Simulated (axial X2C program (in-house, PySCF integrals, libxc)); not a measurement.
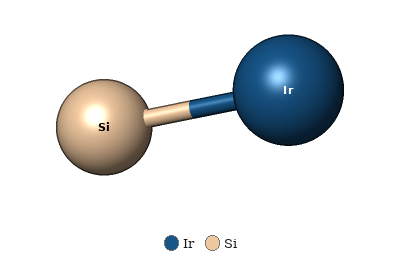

**Figure 1.** The molecule at the reference distance of 2.131 Å.

# Run report: IrSi⁺, relativistic diatomic calculation

System: IrSi⁺, single determinant with M_S = 1 and |Λ| = 2.
Method: B3LYP, spin-free X2C-1e, Ir dyall-cv3z, Si dyall-v3z (cores contracted) (axial X2C program (in-house, PySCF integrals, libxc)).

**The input**
```
{"zs": [77, 14], "q": 1, "bas": ["dyall-cv3z", "dyall-v3z"], "levels": ["PBE0", "HF", "B3LYP"], "cc": true, "r0": 2.38, "thr": -2.0, "nmax": 90, "npts": 10, "nst": 2, "ntry": 6}
```

The line is the task of a batch: nuclear charges, charge, bases, the levels to run, a first guess of the distance and further settings. This report covers B3LYP without spin-orbit coupling. The log is that of the reference distance 2.131 Å.

The run was one of a batch that the task file lists, launched with:
```bash
python <driver script> task.json out
```

**Log**
```
spin-free X2C-1e  B3LYP
basis functions 224  fitting functions 1180  grid points 5077
iter        total energy     max residual
   1     -18119.916548228     1.60e-01
   2     -18119.917897796     5.14e-03
   3     -18119.918161324     2.18e-02
   4     -18119.918236225     1.63e-02
   5     -18119.918256123     4.34e-03
   6     -18119.918259712     1.01e-03
   7     -18119.918260181     7.03e-04
   8     -18119.918260407     3.66e-04
   9     -18119.918260448     1.38e-04
  10     -18119.918260452     1.69e-05
converged
one-electron -25364.90357749  Coulomb 7351.40479183  exact exchange -73.51543813  xc functional -300.59668488  nuclear repulsion 267.69264823
```

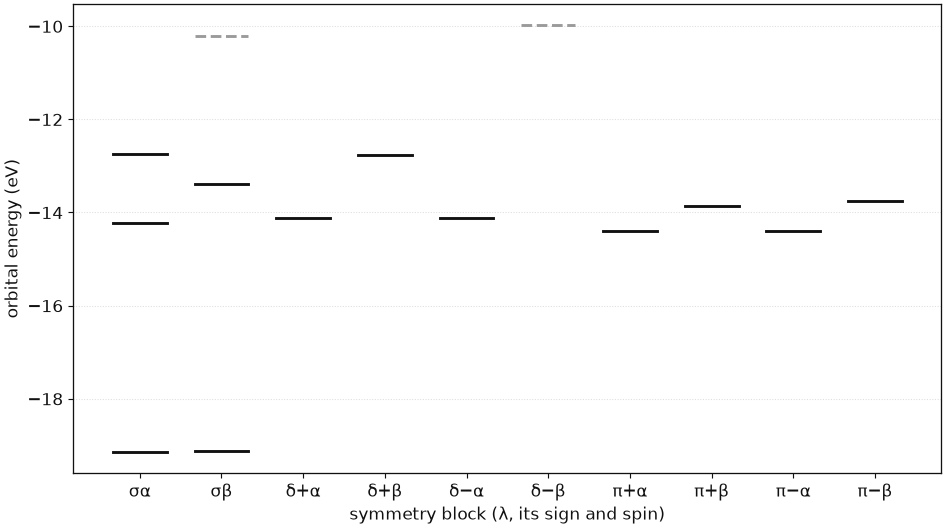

**Figure 2.** Orbital energies near the frontier at 2.13 Å, filled (solid) and empty (dashed); a label such as π−α means λ = −1 and α spin. The highest filled orbital (σα; 44 % Si p, 42 % Ir s) lies at −12.74 eV, the lowest empty one (σβ; 44 % Ir s, 28 % Ir d) at −10.21 eV.

**Outcome**

```
                    quantity                                                                 value
                     outcome                           not converged in a step after the SCF shown
largest ⟨S²⟩ along the curve                                                                  2.02
                    hardware  1 thread of Arm Neoverse V2, 24 GiB of memory available, shared host
                   wall time                                                                 9.1 s
                 peak memory                                                              0.78 GiB
```

**What went wrong**

The SCF whose log is shown converged, but a later step did not. The run therefore gave no full result.
